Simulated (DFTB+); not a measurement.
Geometry relaxation, with input and output: C4H4P (charge −1)

System: C4H4P, charge −1.
Method: DFTB2, R-SCC (DFTB+ 25.1).

The geometry comes from this level: GFN2-xTB.

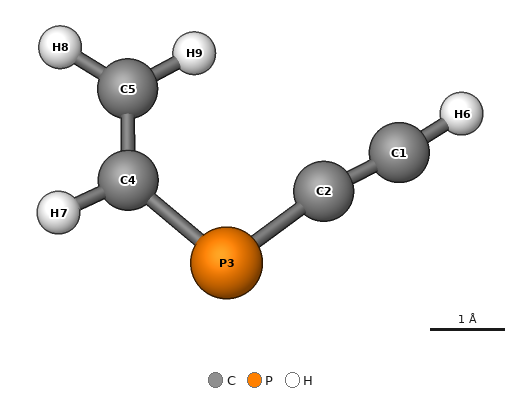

Figure 1. The starting structure (ball-and-stick view, seen at a tilt; atoms are numbered from 1 in the order of the input). Bond lengths as drawn: C–C 1.21 to 1.34 Å, C–H 1.05 to 1.09 Å and C–P 1.74 to 1.77 Å.

## The input (dftb_in.hsd)
```
Geometry = GenFormat {
  <<< "mol.gen"
}
Driver = GeometryOptimisation {
  Optimiser = LBFGS {}
  MaxSteps = 100
  Convergence {
    GradElem = 0.001
  }
  AppendGeometries = Yes
}
Hamiltonian = DFTB {
  SCC = Yes
  SlaterKosterFiles = Type2FileNames {
    Prefix = "slakos/"
    Separator = ""
    Suffix = ".spl"
    LowerCaseTypeName = Yes
  }
  MaxAngularMomentum {
    C = "p"
    P = "d"
    H = "s"
  }
  Charge = -1
}
Analysis {
  PrintForces = Yes
}
Options {
  WriteResultsTag = Yes
}
InputVersion = 25.1
```

## File mol.gen
```
9 C
C P H
   1  1      1.462740      1.593070      1.179170
   2  1      1.324760      0.724630      0.348340
   3  2      1.396830     -0.498250     -0.890900
   4  1     -0.297720     -1.003350     -0.917140
   5  1     -1.344700     -0.574740     -0.195690
   6  3      1.497190      2.341090      1.919610
   7  3     -0.463740     -1.789640     -1.655560
   8  3     -2.334550     -0.993130     -0.333710
   9  3     -1.240810      0.200310      0.545890
```

Hardware: 1 thread of Intel Xeon (Granite Rapids), 160 GiB of memory available, shared host.

Run as:
```bash
dftb+ > output.log
```

## The program's output
```
|  DFTB+ development version (commit: a23bfb2)

Reading input file 'dftb_in.hsd'
Parser version: 14

--------------------------------------------------------------------------------
Reading SK-files:
./slakos/cc.spl
./slakos/cp.spl
./slakos/ch.spl
./slakos/pp.spl
./slakos/ph.spl
./slakos/hh.spl
Done.

Processed input in HSD format written to 'dftb_pin.hsd'

Starting initialization...
--------------------------------------------------------------------------------
WARNING!
-> Dipole printed for a charged system : origin dependent quantity
OpenMP threads:              1
Chosen random seed:          486161392
Current stacksize:           unlimited
Mode:                        Geometry optimisation relaxation
Self consistent charges:     Yes
SCC-tolerance:                 0.100000E-04
Max. scc iterations:                    100
Shell resolved Hubbard:      No
Spin polarisation:           No
Nr. of up electrons:            13.000000
Nr. of down electrons:          13.000000
Periodic boundaries:         No
Electronic solver:           Relatively robust
Mixer:                       Broyden mixer
Mixing parameter:                  0.200000
Nr. of chrg. vec. in memory:            100
Max. SCC-cycles:                        100
Max. nr. of geometry steps:             100
Electronic temperature:              0.100000E-07 H      0.272114E-06 eV
Initial charges:             Set automatically (system chrg:  -0.100E+01)
Included shells:             C:  s, p
                             P:  s, p, d
                             H:  s
Extra options:
                             Mulliken analysis
                             Force calculation
Force type                   original

--------------------------------------------------------------------------------

***  Geometry step: 0

 iSCC Total electronic   Diff electronic      SCC error
    1   -0.10469686E+02    0.00000000E+00    0.48522865E+00
    2   -0.10476344E+02   -0.10469686E+02    0.27715380E+00
    3   -0.10478785E+02   -0.66580881E-02    0.10887795E+00
    4   -0.10479165E+02   -0.24407986E-02    0.16050490E-01
    5   -0.10479195E+02   -0.37961406E-03    0.79834528E-02
    6   -0.10479198E+02   -0.30532890E-04    0.28645788E-02
    7   -0.10479199E+02   -0.31265366E-05    0.65253167E-03
    8   -0.10479199E+02   -0.12083561E-05    0.53840261E-03
    9   -0.10479200E+02    0.97861541E-08    0.62187242E-04
   10   -0.10479200E+02   -0.35162463E-07    0.72618766E-05

Total Energy:                      -10.1094679728 H         -275.0926 eV
Extrapolated to 0K:                -10.1094679728 H         -275.0926 eV
Total Mermin free energy:          -10.1094679728 H         -275.0926 eV
Force related energy:              -10.1094679728 H         -275.0926 eV

total energy  -1.0109468E+01 H       energy change -1.0109468E+01 H
gradient norm  5.2098173E-02 H/a0    max. gradient  1.9216153E-02 H/a0
step length    0.0000000E+00 a0      max. step      0.0000000E+00 a0

--------------------------------------------------------------------------------

***  Geometry step: 1

 iSCC Total electronic   Diff electronic      SCC error
    1   -0.10446976E+02    0.00000000E+00    0.24756676E-01
    2   -0.10447037E+02    0.32223467E-01    0.10303588E-01
    3   -0.10447047E+02   -0.60984424E-04    0.17239723E-02
    4   -0.10447047E+02   -0.96761471E-05    0.37143247E-03
    5   -0.10447047E+02   -0.25479854E-06    0.12975116E-03
    6   -0.10447047E+02   -0.53766396E-08    0.12142388E-04
    7   -0.10447047E+02   -0.95102060E-09    0.41243689E-05

Total Energy:                      -10.1104519233 H         -275.1194 eV
Extrapolated to 0K:                -10.1104519233 H         -275.1194 eV
Total Mermin free energy:          -10.1104519233 H         -275.1194 eV
Force related energy:              -10.1104519233 H         -275.1194 eV

total energy  -1.0110452E+01 H       energy change -9.8395051E-04 H
gradient norm  5.3338495E-02 H/a0    max. gradient  2.1445183E-02 H/a0
step length    5.2098173E-02 a0      max. step      1.9216153E-02 a0

--------------------------------------------------------------------------------

***  Geometry step: 2

 iSCC Total electronic   Diff electronic      SCC error
    1   -0.10442516E+02    0.00000000E+00    0.17099755E-01
    2   -0.10442528E+02    0.45308233E-02    0.90293253E-02
    3   -0.10442531E+02   -0.11541025E-04    0.16521179E-02
    4   -0.10442531E+02   -0.32565177E-05    0.29546155E-03
    5   -0.10442531E+02   -0.78310226E-07    0.68463544E-04
    6   -0.10442531E+02   -0.11742008E-07    0.33550778E-04
    7   -0.10442531E+02   -0.26440006E-09    0.89709204E-05

Total Energy:                      -10.1117064170 H         -275.1535 eV
Extrapolated to 0K:                -10.1117064170 H         -275.1535 eV
Total Mermin free energy:          -10.1117064170 H         -275.1535 eV
Force related energy:              -10.1117064170 H         -275.1535 eV

total energy  -1.0111706E+01 H       energy change -1.2544937E-03 H
gradient norm  2.3409917E-02 H/a0    max. gradient  8.8940254E-03 H/a0
step length    4.7146807E-02 a0      max. step      1.9262456E-02 a0

--------------------------------------------------------------------------------

***  Geometry step: 3

 iSCC Total electronic   Diff electronic      SCC error
    1   -0.10433925E+02    0.00000000E+00    0.20651203E-01
    2   -0.10433941E+02    0.86064250E-02    0.11282508E-01
    3   -0.10433944E+02   -0.16178750E-04    0.20916297E-02
    4   -0.10433945E+02   -0.36493948E-05    0.56276907E-03
    5   -0.10433945E+02   -0.25714816E-06    0.10171103E-03
    6   -0.10433945E+02   -0.27213920E-07    0.52291318E-04
    7   -0.10433945E+02   -0.85226937E-09    0.10901178E-04
    8   -0.10433945E+02   -0.13428014E-09    0.15577110E-05

Total Energy:                      -10.1123313940 H         -275.1705 eV
Extrapolated to 0K:                -10.1123313940 H         -275.1705 eV
Total Mermin free energy:          -10.1123313940 H         -275.1705 eV
Force related energy:              -10.1123313940 H         -275.1705 eV

total energy  -1.0112331E+01 H       energy change -6.2497694E-04 H
gradient norm  1.2693918E-02 H/a0    max. gradient  5.1695293E-03 H/a0
step length    5.6142239E-02 a0      max. step      2.1461929E-02 a0

--------------------------------------------------------------------------------

***  Geometry step: 4

 iSCC Total electronic   Diff electronic      SCC error
    1   -0.10429268E+02    0.00000000E+00    0.42771638E-02
    2   -0.10429269E+02    0.46765334E-02    0.22932984E-02
    3   -0.10429269E+02   -0.82439886E-06    0.38378303E-03
    4   -0.10429269E+02   -0.24305372E-06    0.14852727E-03
    5   -0.10429269E+02   -0.93762136E-08    0.21263446E-04
    6   -0.10429269E+02   -0.58343019E-09    0.51343189E-05

Total Energy:                      -10.1125037117 H         -275.1752 eV
Extrapolated to 0K:                -10.1125037117 H         -275.1752 eV
Total Mermin free energy:          -10.1125037117 H         -275.1752 eV
Force related energy:              -10.1125037117 H         -275.1752 eV

total energy  -1.0112504E+01 H       energy change -1.7231772E-04 H
gradient norm  1.0618452E-02 H/a0    max. gradient  4.4606756E-03 H/a0
step length    2.7353091E-02 a0      max. step      1.0767220E-02 a0

--------------------------------------------------------------------------------

***  Geometry step: 5

 iSCC Total electronic   Diff electronic      SCC error
    1   -0.10426532E+02    0.00000000E+00    0.36395380E-02
    2   -0.10426533E+02    0.27376046E-02    0.18592371E-02
    3   -0.10426533E+02   -0.12064067E-05    0.44788725E-03
    4   -0.10426533E+02   -0.24356812E-06    0.57324151E-04
    5   -0.10426533E+02   -0.13621257E-07    0.70430956E-05

Total Energy:                      -10.1126799519 H         -275.1800 eV
Extrapolated to 0K:                -10.1126799519 H         -275.1800 eV
Total Mermin free energy:          -10.1126799519 H         -275.1800 eV
Force related energy:              -10.1126799519 H         -275.1800 eV

total energy  -1.0112680E+01 H       energy change -1.7624025E-04 H
gradient norm  9.0120567E-03 H/a0    max. gradient  3.5152077E-03 H/a0
step length    3.2112010E-02 a0      max. step      1.5373082E-02 a0

--------------------------------------------------------------------------------

***  Geometry step: 6

 iSCC Total electronic   Diff electronic      SCC error
    1   -0.10425973E+02    0.00000000E+00    0.30422590E-02
    2   -0.10425975E+02    0.56018001E-03    0.10904604E-02
    3   -0.10425975E+02   -0.18093537E-05    0.34962014E-03
    4   -0.10425975E+02   -0.31078276E-06    0.92737895E-04
    5   -0.10425975E+02   -0.10734469E-07    0.23973883E-04
    6   -0.10425975E+02   -0.49697846E-09    0.62544077E-05

Total Energy:                      -10.1128610643 H         -275.1850 eV
Extrapolated to 0K:                -10.1128610643 H         -275.1850 eV
Total Mermin free energy:          -10.1128610643 H         -275.1850 eV
Force related energy:              -10.1128610643 H         -275.1850 eV

total energy  -1.0112861E+01 H       energy change -1.8111234E-04 H
gradient norm  8.7032255E-03 H/a0    max. gradient  3.9212483E-03 H/a0
step length    4.3308844E-02 a0      max. step      2.1721714E-02 a0

--------------------------------------------------------------------------------

***  Geometry step: 7

 iSCC Total electronic   Diff electronic      SCC error
    1   -0.10427290E+02    0.00000000E+00    0.34106188E-02
    2   -0.10427291E+02   -0.13151831E-02    0.15284054E-02
    3   -0.10427291E+02   -0.80079872E-06    0.28729045E-03
    4   -0.10427291E+02   -0.14881022E-06    0.71094035E-04
    5   -0.10427291E+02   -0.39645283E-08    0.91199867E-05

Total Energy:                      -10.1129711654 H         -275.1879 eV
Extrapolated to 0K:                -10.1129711654 H         -275.1879 eV
Total Mermin free energy:          -10.1129711654 H         -275.1879 eV
Force related energy:              -10.1129711654 H         -275.1879 eV

total energy  -1.0112971E+01 H       energy change -1.1010117E-04 H
gradient norm  6.8253647E-03 H/a0    max. gradient  2.9901587E-03 H/a0
step length    3.5975332E-02 a0      max. step      1.7631294E-02 a0

--------------------------------------------------------------------------------

***  Geometry step: 8

 iSCC Total electronic   Diff electronic      SCC error
    1   -0.10428827E+02    0.00000000E+00    0.19797228E-02
    2   -0.10428827E+02   -0.15357906E-02    0.11439375E-02
    3   -0.10428827E+02   -0.12740805E-06    0.15943713E-03
    4   -0.10428827E+02   -0.61881808E-07    0.22333277E-04
    5   -0.10428827E+02   -0.18883881E-08    0.79082795E-05

Total Energy:                      -10.1130213108 H         -275.1893 eV
Extrapolated to 0K:                -10.1130213108 H         -275.1893 eV
Total Mermin free energy:          -10.1130213108 H         -275.1893 eV
Force related energy:              -10.1130213108 H         -275.1893 eV

total energy  -1.0113021E+01 H       energy change -5.0145323E-05 H
gradient norm  3.5982543E-03 H/a0    max. gradient  1.3685900E-03 H/a0
step length    1.9935632E-02 a0      max. step      8.7427998E-03 a0

--------------------------------------------------------------------------------

***  Geometry step: 9

 iSCC Total electronic   Diff electronic      SCC error
    1   -0.10429508E+02    0.00000000E+00    0.14344270E-02
    2   -0.10429508E+02   -0.68072043E-03    0.77423655E-03
    3   -0.10429508E+02   -0.10407717E-06    0.20478037E-03
    4   -0.10429508E+02   -0.29715636E-07    0.22647897E-04
    5   -0.10429508E+02   -0.21945219E-08    0.76282820E-05

Total Energy:                      -10.1130362871 H         -275.1897 eV
Extrapolated to 0K:                -10.1130362871 H         -275.1897 eV
Total Mermin free energy:          -10.1130362871 H         -275.1897 eV
Force related energy:              -10.1130362871 H         -275.1897 eV

total energy  -1.0113036E+01 H       energy change -1.4976354E-05 H
gradient norm  2.3164720E-03 H/a0    max. gradient  1.0690084E-03 H/a0
step length    7.5562955E-03 a0      max. step      4.0447036E-03 a0

--------------------------------------------------------------------------------

***  Geometry step: 10

 iSCC Total electronic   Diff electronic      SCC error
    1   -0.10429641E+02    0.00000000E+00    0.52435342E-03
    2   -0.10429641E+02   -0.13311084E-03    0.24484792E-03
    3   -0.10429641E+02   -0.38456225E-07    0.67705043E-04
    4   -0.10429641E+02   -0.76766113E-08    0.13775583E-04
    5   -0.10429641E+02   -0.43110937E-09    0.46158086E-05

Total Energy:                      -10.1130443047 H         -275.1899 eV
Extrapolated to 0K:                -10.1130443047 H         -275.1899 eV
Total Mermin free energy:          -10.1130443047 H         -275.1899 eV
Force related energy:              -10.1130443047 H         -275.1899 eV

total energy  -1.0113044E+01 H       energy change -8.0175416E-06 H
gradient norm  2.3679310E-03 H/a0    max. gradient  8.9770898E-04 H/a0
step length    5.2147251E-03 a0      max. step      2.0711024E-03 a0

Geometry converged

--------------------------------------------------------------------------------
--------------------------------------------------------------------------------
SCC                                    +       0.03 ( 81.8%)       0.04 ( 87.5%)
--------------------------------------------------------------------------------
Missing                                +       0.01 ( 18.2%)       0.01 ( 12.5%)
Total                                  =       0.04 (100.0%)       0.05 (100.0%)
--------------------------------------------------------------------------------
```

## Trajectory as extended XYZ (Å, eV, eV/Å), 11 frames, from step=0 to step=10
```
9
Properties=species:S:1:pos:R:3 step=0 energy=-275.09264
C     1.4627    1.5931    1.1792
C     1.3248    0.7246    0.3483
P     1.3968   -0.4983   -0.8909
C    -0.2977   -1.0033   -0.9171
C    -1.3447   -0.5747   -0.1957
H     1.4972    2.3411    1.9196
H    -0.4637   -1.7896   -1.6556
H    -2.3346   -0.9931   -0.3337
H    -1.2408    0.2003    0.5459
9
Properties=species:S:1:pos:R:3 step=1 energy=-275.11941
C     1.4650    1.6032    1.1887
C     1.3243    0.7159    0.3397
P     1.4034   -0.5006   -0.8951
C    -0.2907   -1.0075   -0.9234
C    -1.3510   -0.5735   -0.1927
H     1.4975    2.3472    1.9256
H    -0.4677   -1.7940   -1.6587
H    -2.3402   -0.9952   -0.3342
H    -1.2406    0.2045    0.5500
9
Properties=species:S:1:pos:R:3 step=2 energy=-275.15355
C     1.4660    1.6006    1.1857
C     1.3260    0.7194    0.3428
P     1.4122   -0.5043   -0.9013
C    -0.2879   -1.0107   -0.9274
C    -1.3528   -0.5739   -0.1926
H     1.4980    2.3574    1.9357
H    -0.4732   -1.8002   -1.6632
H    -2.3479   -0.9978   -0.3347
H    -1.2404    0.2096    0.5552
9
Properties=species:S:1:pos:R:3 step=3 energy=-275.17055
C     1.4681    1.6037    1.1882
C     1.3294    0.7228    0.3455
P     1.4235   -0.5091   -0.9094
C    -0.2905   -1.0129   -0.9290
C    -1.3485   -0.5763   -0.1962
H     1.4983    2.3672    1.9454
H    -0.4816   -1.8094   -1.6700
H    -2.3578   -1.0010   -0.3351
H    -1.2408    0.2151    0.5607
9
Properties=species:S:1:pos:R:3 step=4 energy=-275.17524
C     1.4694    1.6070    1.1911
C     1.3329    0.7261    0.3478
P     1.4283   -0.5111   -0.9129
C    -0.2905   -1.0162   -0.9324
C    -1.3491   -0.5764   -0.1961
H     1.4984    2.3708    1.9489
H    -0.4873   -1.8141   -1.6729
H    -2.3607   -1.0016   -0.3349
H    -1.2413    0.2155    0.5614
9
Properties=species:S:1:pos:R:3 step=5 energy=-275.18004
C     1.4712    1.6120    1.1955
C     1.3393    0.7305    0.3506
P     1.4313   -0.5118   -0.9144
C    -0.2919   -1.0201   -0.9361
C    -1.3490   -0.5774   -0.1973
H     1.4983    2.3736    1.9517
H    -0.4955   -1.8195   -1.6759
H    -2.3615   -1.0009   -0.3340
H    -1.2423    0.2136    0.5599
9
Properties=species:S:1:pos:R:3 step=6 energy=-275.18497
C     1.4737    1.6178    1.2007
C     1.3495    0.7361    0.3537
P     1.4317   -0.5105   -0.9134
C    -0.2939   -1.0250   -0.9405
C    -1.3483   -0.5798   -0.1999
H     1.4981    2.3771    1.9551
H    -0.5070   -1.8259   -1.6789
H    -2.3604   -0.9990   -0.3325
H    -1.2434    0.2091    0.5559
9
Properties=species:S:1:pos:R:3 step=7 energy=-275.18796
C     1.4760    1.6215    1.2036
C     1.3583    0.7400    0.3553
P     1.4292   -0.5080   -0.9104
C    -0.2952   -1.0284   -0.9438
C    -1.3474   -0.5826   -0.2030
H     1.4980    2.3804    1.9584
H    -0.5163   -1.8303   -1.6804
H    -2.3588   -0.9972   -0.3312
H    -1.2440    0.2046    0.5517
9
Properties=species:S:1:pos:R:3 step=8 energy=-275.18933
C     1.4775    1.6224    1.2041
C     1.3630    0.7411    0.3552
P     1.4258   -0.5057   -0.9073
C    -0.2954   -1.0298   -0.9451
C    -1.3468   -0.5845   -0.2052
H     1.4981    2.3826    1.9605
H    -0.5206   -1.8315   -1.6804
H    -2.3580   -0.9966   -0.3309
H    -1.2435    0.2020    0.5490
9
Properties=species:S:1:pos:R:3 step=9 energy=-275.18974
C     1.4783    1.6221    1.2036
C     1.3637    0.7408    0.3547
P     1.4236   -0.5047   -0.9056
C    -0.2952   -1.0297   -0.9451
C    -1.3469   -0.5853   -0.2059
H     1.4984    2.3833    1.9612
H    -0.5208   -1.8309   -1.6797
H    -2.3584   -0.9971   -0.3312
H    -1.2426    0.2013    0.5481
9
Properties=species:S:1:pos:R:3 step=10 energy=-275.18995
C     1.4791    1.6221    1.2033
C     1.3636    0.7406    0.3547
P     1.4225   -0.5043   -0.9050
C    -0.2952   -1.0295   -0.9448
C    -1.3474   -0.5857   -0.2062
H     1.4987    2.3837    1.9615
H    -0.5204   -1.8303   -1.6793
H    -2.3594   -0.9980   -0.3318
H    -1.2415    0.2013    0.5477
```

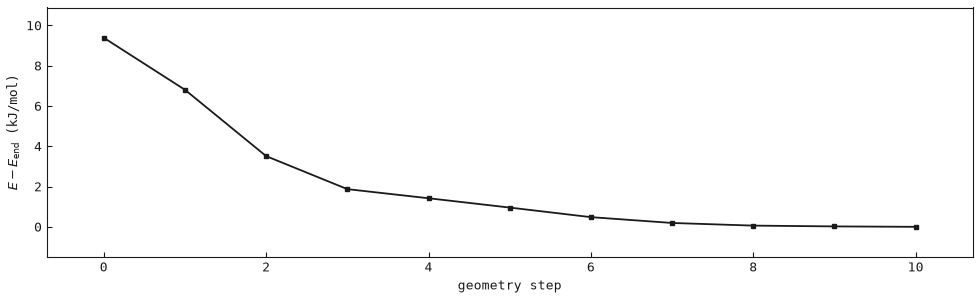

Figure 2. Progress of the relaxation, step by step (steps are counted from 0).

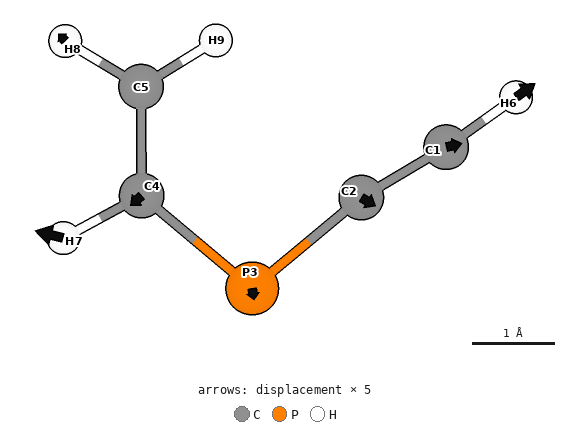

Figure 3. The starting structure with the displacements as black arrows, magnified 5 times (ball-and-stick view, seen on its broad side). The two geometries are laid on each other by the best rigid fit. The largest move after the best rigid fit is that of H7, 0.074 Å. Largest moves by element: H 0.074 Å, C 0.042 Å, P 0.030 Å. Distances before and after: C2–P3 1.743 → 1.772 Å, P3–C4 1.768 → 1.797 Å, C1–H6 1.053 → 1.075 Å, C1–C2 1.210 → 1.229 Å. Among the angles that change: P3–C4–H7 111.2° → 114.8°, C5–C4–H7 118.4° → 116.0°. After 10 geometry steps the energy has fallen by 9.39 kJ/mol. (Atoms are counted from 1 in the order of the input.)

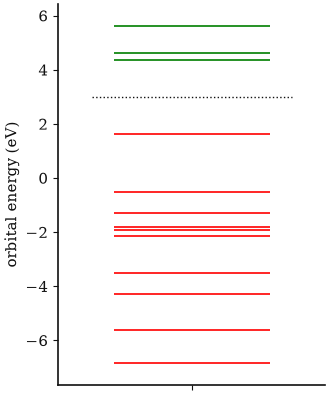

Figure 4. Orbital energies near the frontier; the dotted line parts filled from empty levels, and levels within 0.02 eV of each other stand side by side. Highest filled 1.62 eV, lowest empty 4.34 eV, 2.72 eV apart.

## Key numbers

- outcome: converged
- total energy: −10.113044 hartree
- basis functions: 29
- largest force: 0.065 eV/Å
- HOMO: 1.62 eV
- LUMO: 4.34 eV
- peak memory: 0.071 GiB

## Remarks

Settings chosen away from the usual ones: optimiser.

Timing: the DFTB+ run behind this (9 atoms in its input) needed 0.1 s of wall time on one thread of Intel Xeon 6975P-C (Granite Rapids). The machine was shared with other jobs, which can slow a run.
